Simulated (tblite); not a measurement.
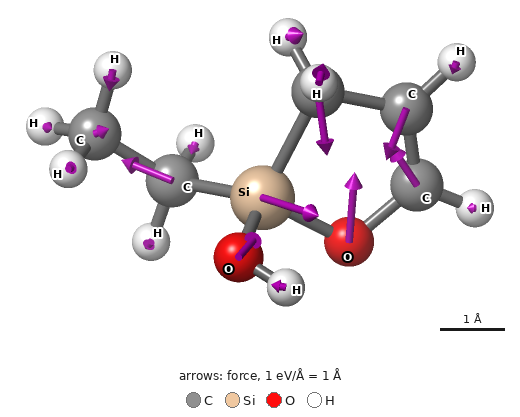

Starting geometry of C5H10O2Si with the computed forces as purple arrows. The picture is a ball-and-stick view, seen face on.

Computed with GFN2-xTB geometry optimisation, gas phase in tblite 0.8.0. 

Q: What follows when this structure is relaxed?

A: It isn't relaxed: the largest force vector, on the Si atom, is 1.48 eV/Å. The final displacements have little in common with the starting forces (cosine between the two patterns 0.15). An H atom moves most after the best rigid fit: 0.40 Å. By element the largest moves are H 0.40 Å, O 0.29 Å, C 0.19 Å, Si 0.15 Å. Near-neighbour distances that change, for instance: O–Si 1.670 → 1.630 Å, C–Si 1.858 → 1.892 Å, O–Si 1.695 → 1.664 Å, C–O 1.389 → 1.364 Å. Bond angles that change, for instance: C–Si–O 114.4° → 105.3°, Si–O–H 115.0° → 121.3°, C–Si–C 111.9° → 118.2°. After 100 geometry steps the energy has fallen by 4.18 kcal/mol.

The GFN2-xTB geometry optimisation behind this (18 atoms in its input) took 2.2 s on one thread of AMD EPYC, with a peak memory of 0.18 GiB. The host was shared with other jobs, which can slow a run.
